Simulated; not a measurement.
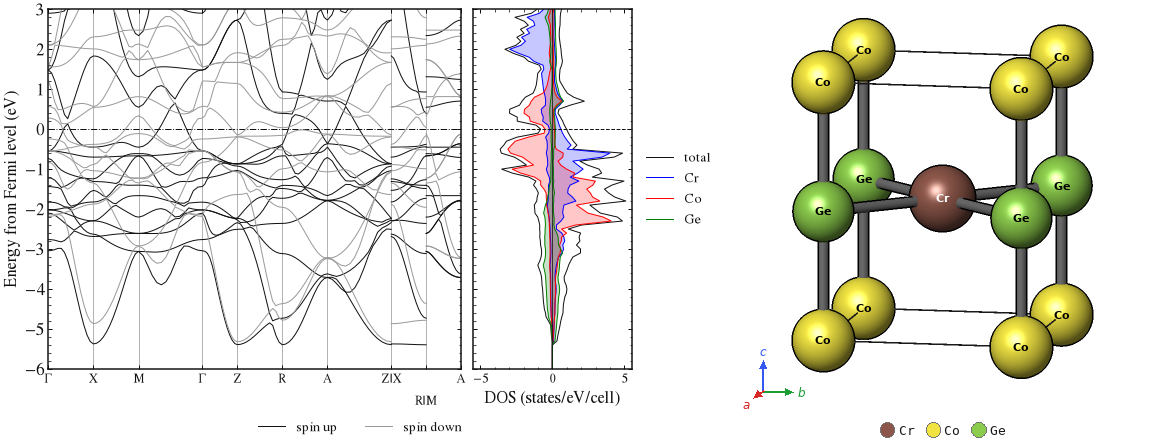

Band structure and density of states, beside the structure. Energies are counted from the Fermi level. The partial curves are projected on Löwdin-orthogonalised atomic shells. Spin-down states are drawn negative.

Calculation on CrCoGe, space group P4/mmm (No. 123), 3 atoms in the cell.

Method: DFT PBE, scalar-relativistic, plane waves, PAW, spin-polarised, 14×14×10 k mesh.

**Is there a gap at the Fermi level?**

A metal: bands cross the Fermi level along this path.

**Is the cell magnetic? Give the net moment.**

The two spin channels differ: the cell has a net moment of 4.4 μB, with spin up in the majority.

The structure is an invented one, so it need not be a known or stable phase.

Cost: the run behind this (2 SCF iterations) took 72 s of wall time on one thread of Intel Xeon Platinum 8488C (Sapphire Rapids). Shared host; development build.
